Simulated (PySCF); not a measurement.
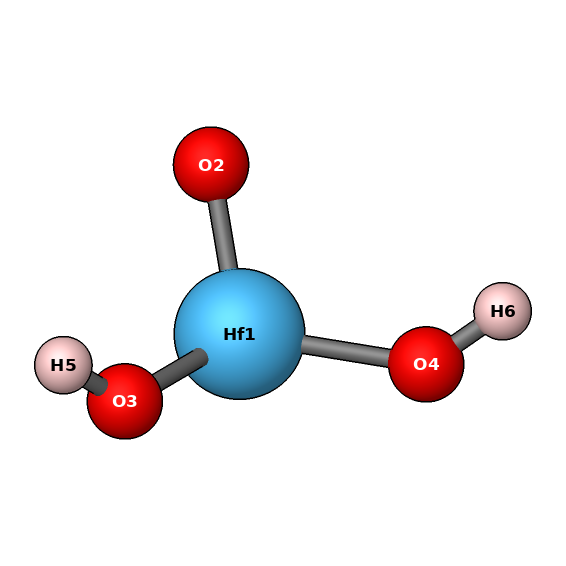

The questions are on atomic polar tensor charges. The species is neutral and a spin singlet. The geometry was computed by an optimisation with PBE0/def2-SVP with core potentials. Method: RKS-based PBE0, Hf def2-SVP with ECP60, O def2-SVP, H def2-SVP; scalar-relativistic core potentials; density fitting (PySCF 2.14.0).

Give the atomic polar tensor charges atom by atom.

```
atom  value (e)
 Hf1       2.21
  O2      −0.95
  O3      −0.97
  O4      −0.97
  H5       0.34
  H6       0.34
```

The search tried a few shapes and spins; others may lie lower.

The PySCF run behind this (6 atoms in its input) took 43 s of wall time on 4 threads (processor not recorded).
